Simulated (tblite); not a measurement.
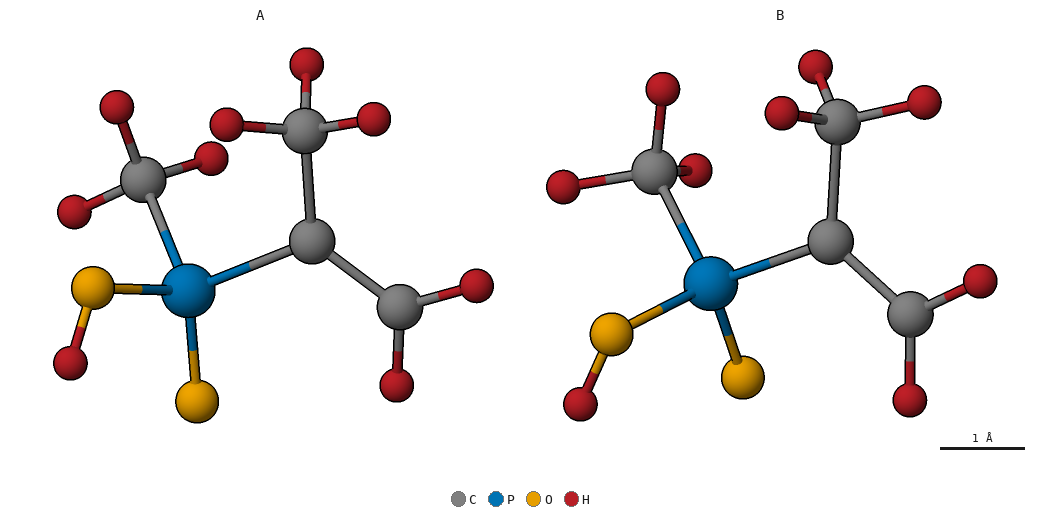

Two geometries of C4H9O2P, drawn at one scale. One is the start of a relaxation, the other its converged end. Style: ball-and-stick. Shown at a tilt.

Computed with GFN2-xTB geometry optimisation, gas phase (tblite 0.8.0). 

Which one is relaxed?

Structure A is the relaxed one. The energy falls by 0.604 eV in 111 geometry steps. The atom that moves furthest after the best rigid fit is an H atom (0.83 Å). By element the largest moves are H 0.83 Å, O 0.57 Å, C 0.40 Å, P 0.10 Å. Near-neighbour distances that change, for instance: O–P 1.711 → 1.623 Å, O–P 1.505 → 1.467 Å, C–P 1.793 → 1.830 Å, H–O 0.994 → 0.959 Å. Among the angles between lasting bonds that change: C–P–O 109.9° → 102.2°, C–C–H 116.0° → 122.6°, C–P–O 109.1° → 115.5°. Groups turn about C–P by about 40°, C–C by about 30°, C–P by about 30°.
